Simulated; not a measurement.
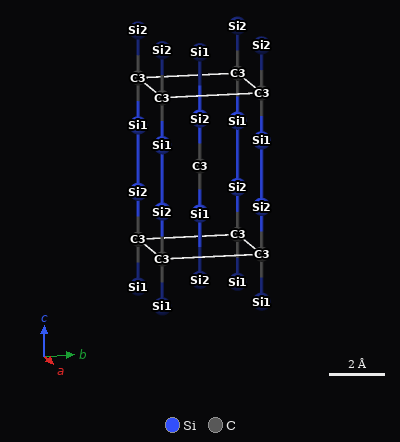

**Figure 1.** The input geometry (ball-and-stick view of the cell 2 times as large as that of the calculation, set on its symmetry axes, seen slightly off an axis; neighbours outside the cell are drawn fainter; atoms are numbered from 1 in the order of the input).

## Single-point calculation, with input and output: Si$_{2}$C

Si$_{2}$C (I4/mmm, 3 atoms in the cell), computed with DFT, PBE, plane waves, PAW, no spin polarisation.

The structure was built on a prototype by a generator; it need not be a known phase. Figures and captions count atoms from 1; the log counts them from 0 in places.

### Input
```yaml
crystal:
  lattice:
    - [-1.8792779927, 1.8792779927, 3.0263928893]
    - [1.8792779927, -1.8792779927, 3.0263928893]
    - [1.8792779927, 1.8792779927, -3.0263928893]
  atoms:
    - { symbol: Si, position: [0.7057873733, 0.7057873733, 0.0] }
    - { symbol: Si, position: [0.2942126267, 0.2942126267, 0.0] }
    - { symbol: C, position: [0.0, 0.0, 0.0] }
basis:
  ecutwfc: 420
  precision: f64
kpoints:
  mp_grid: { grid: [18, 18, 18] }
hamiltonian:
  xc: pbe
scf:
  occupations: { method: gaussian, width: 0.1 }
  eigensolver: { kind: davidson }
  lower_state_search: "off"
output:
  forces: true
  eigenvalues: true
  stress: true
```

Machine: 1 thread of Intel Xeon (Granite Rapids), 176 GiB of memory available, shared host.

Run as:
```bash
dft run input.yaml --threads 1 --pin off --max-ram 2560MiB --backend cpu --events-out ev --progress --plain --runs-dir out
```

### What the program printed
```
Engine: dft, x86_64-unknown-linux-gnu
Pseudopotentials: kind: paw
Pseudopotential: Si, paw, valence charge 4, recommended cutoff 420 eV (normal), Si.paw
Pseudopotential: C, paw, valence charge 4, recommended cutoff 420 eV (normal), C.paw
Functional definition: PBE
  parameter kappa = 0.804
  parameter beta = 0.06672455060314922
  exchange = pbe_x(kappa = kappa, mu = beta*pi^2/3)
  correlation = pbe_c(beta = beta)
Crystal: 3 atoms, lattice volume = 42.753 Å³
Basis set: ecut = 420 eV, 815 PW (Γ), exchange–correlation on 54×54×54 points (8 copies of the dense FFT grid, shifted against one another)
Bands: 10, of which v1, the nominal top of the filled ones, is band 6 counted from 1 (5 counted from 0)
Symmetry: 16 space group operations
Space group: I4/mmm (ITA 139), of the structure as read, at distance tolerance 3.5e-5 Å
k-points: 480 of 5832
Non-local potential: Si, projectors of the file, l = 0: 2, l = 1: 2, l = 2: 2
Non-local potential: C, projectors of the file, l = 0: 2, l = 1: 2, l = 2: 1
PAW form: soft (Blöchl's): semilocal exchange-correlation on the pseudo side does not see the compensation charge
PAW one-centre angular grid: Si, 110 points (default); XC on 64 Gauss nodes
PAW one-centre angular grid: C, 110 points (default); XC on 64 Gauss nodes
Initial density: superposition of atomic densities (neutral atoms: chi_scale 0, normalization atom), corrected by the library's trained network
Initial wavefunctions: pseudopotential atomic-orbital guess
Functional: x = pbe(κ = 0.804, μ = 0.2195149727645171), c = pbe(β = 0.06672455060314922)
SCF iter   1: F=—  HF=-1518.806666 eV  |F-HF|=—  |Δ(HF+E_count)|=         —  Δρ=7.33e-3  dr2=2.41e-2  ethr=1.77e-3  ⟨swp⟩=7.6  Hψ=24613  notcnv=1
preconditioner: auto → Kerker (q_TF=auto, 2.208 Å⁻¹)  [metal: Δε(μ)=0.017 eV  Ē_g=8.916 eV  σ=0.100 eV  W_gap=0.10  n_scr=10 (ndim 8)  ℏωp=19.7 eV  f_vac=0.000  D(μ)=0.81/eV (n_scr^D=0)]
SCF iter   2: F=—  HF=-1518.803187 eV  |F-HF|=—  |Δ(HF+E_count)|=   3.48e-3  Δρ=4.07e-3  dr2=6.54e-3  ethr=2.01e-4  ⟨swp⟩=2.4  Hψ=8586  notcnv=0  defer=23
iter 3 solved again at ethr=3.61e-6 eV; its pass at ethr=5.45e-5 eV (dr2=4.33e-4 eV) is discarded
SCF iter   3: F=—  HF=-1518.802130 eV  |F-HF|=—  |Δ(HF+E_count)|=   1.06e-3  Δρ=8.23e-4  dr2=3.98e-4  ethr=3.61e-6  ⟨swp⟩=2.9  Hψ=16516  notcnv=0  defer=1
SCF iter   4: F=—  HF=-1518.802096 eV  |F-HF|=—  |Δ(HF+E_count)|=   3.38e-5  Δρ=2.31e-4  dr2=1.21e-5  ethr=3.32e-6  ⟨swp⟩=2.6  Hψ=8147  notcnv=0  defer=3
SCF iter   5: F=—  HF=-1518.802084 eV  |F-HF|=—  |Δ(HF+E_count)|=   1.23e-5  Δρ=2.98e-5  dr2=3.45e-7  ethr=1.01e-7  ⟨swp⟩=3.4  Hψ=10223  notcnv=0  defer=2
SCF iter   6: F=-1518.802084 eV  HF=-1518.802084 eV  |F-HF|=2.00e-9  |Δ(HF+E_count)|=   4.78e-8  Δρ=6.54e-6  dr2=2.09e-8  ethr=2.87e-9  ⟨swp⟩=3.1  Hψ=9293  notcnv=0  defer=4
the search or the solves at the SCF's close seem to have found levels that the self-consistency loop had missed (the run counts 5). By its estimate they hold under 1e-12 electrons; where the run keeps them, the occupations were computed again with them
SCF 1 converged in 6 iterations: F = -1518.802084 eV  dr2 = 2.09e-8
  Residual-converged pass: ⟨swp⟩=3.6  Hψ=10999  notcnv=0  max |occ|·‖R‖ = 6.7e-6 eV (tolerance 6.7e-6 eV)  dr2=2.08e-8  dr2_onsite=3.09e-10  max |Δocc| = 4.7e-8
  greatest PAW one-centre occupation: 0.708 electrons in one spin orbital (limit 2), on the C atom at site 2 (counted from 0), in its partial waves of l = 0
SCF converged after 6 iterations
Free energy (F): -1518.802084 eV
Harris-Foulkes:  -1518.802084 eV  (|F-HF|=2.00e-9)
Internal energy: -1518.798143 eV  (E = F + TS)
E sigma→0 (E₀):  -1518.800113 eV
Entropy (-TS):   -0.003941 eV (-1.314 meV/atom)
Fermi energy:    7.687773 eV
--- Per-component energies (eV) ---
  E_band       = 25.247186
  E_kinetic    = 165.483541
  E_local      = -135.690329  (includes V_loc(G=0)·N_el)
  E_nonlocal   = 79.046373
  E_hartree    = 38.984456
  E_xc         = -157.559376
  E_vxc        = -151.813687  (∫ρ·V_xc dr)
  E_paw        = -1123.093119  (= ΣΔE_a)
  E_vpaw       = -9.747635  (= ΣTr[D̂ρ^β])
  E_aug_tail   = 0.000018  (compensation charges beyond the density's cutoff)
  E_ewald      = -385.969708
  E_smearing   = -0.003941  (= −TS)
  E_closure    = 0.000000  (closes the sum)
  Σ components = -1518.802084   (vs F -1518.802084, Δ=0.00e0)
--- Forces (eV/Å), atoms counted from 1 ---
  atom   1  Si     0.00000000    -0.00000000     0.00013216
  atom   2  Si    -0.00000000    -0.00000000    -0.00013216
  atom   3  C     -0.00000000    -0.00000000     0.00000000
  max |Σ_I F_I| component: 2.22e-16 eV/Å
--- Stress (GPa, compression-positive) ---
        0.016901       0.000000       0.000000
        0.000000       0.016901      -0.000000
        0.000000      -0.000000      -0.001057
  P = ⅓ Tr σ = 0.0109 GPa (0.109 kbar)
--- Band table (eV; the first three rows and the last of 480) ---
  k-point 0: bands = ["-6.3693", "2.1761", "2.6593", "6.7489", "6.7489", "7.3842", "7.3842", "9.6413", "9.8516", "12.3833"]
  k-point 1: bands = ["-6.3200", "2.0902", "2.5371", "6.6916", "6.8894", "7.2098", "7.4038", "9.6070", "10.0550", "12.1879"]
  k-point 2: bands = ["-6.1736", "1.8581", "2.2307", "6.5312", "6.7842", "7.1871", "7.4774", "9.3620", "10.6221", "11.4336"]
  k-point 479: bands = ["-3.6284", "-2.7319", "1.9081", "3.6932", "3.6932", "8.5028", "9.9024", "12.3891", "12.3891", "16.2061"]
```

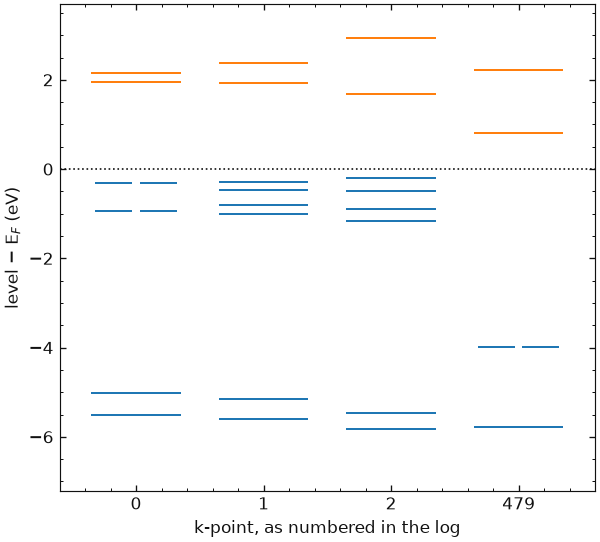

**Figure 2.** Kohn–Sham levels near the Fermi level (dotted) at the few k-points that the log prints; levels within 0.02 eV of each other stand side by side. The system is metallic on the full mesh.

### Results in brief

| quantity | value |
| --- | --- |
| outcome | converged |
| space group (tolerance 0.01 Å) | I4/mmm (139) |
| electrons treated | 12 |
| free energy | −1518.8021 eV |
| Fermi energy | 7.688 eV |
| gap on the k-point mesh | none (metallic) |
| pressure | 0.01 GPa |
| largest force (length of the vector) | under 0.001 eV/Å |
| wall time | 11 s |
| peak memory | 0.41 GiB |

### Remarks

Settings chosen away from the usual ones: scf.eigensolver.kind set to davidson; basis.precision set to f64; scf.lower_state_search set to off.
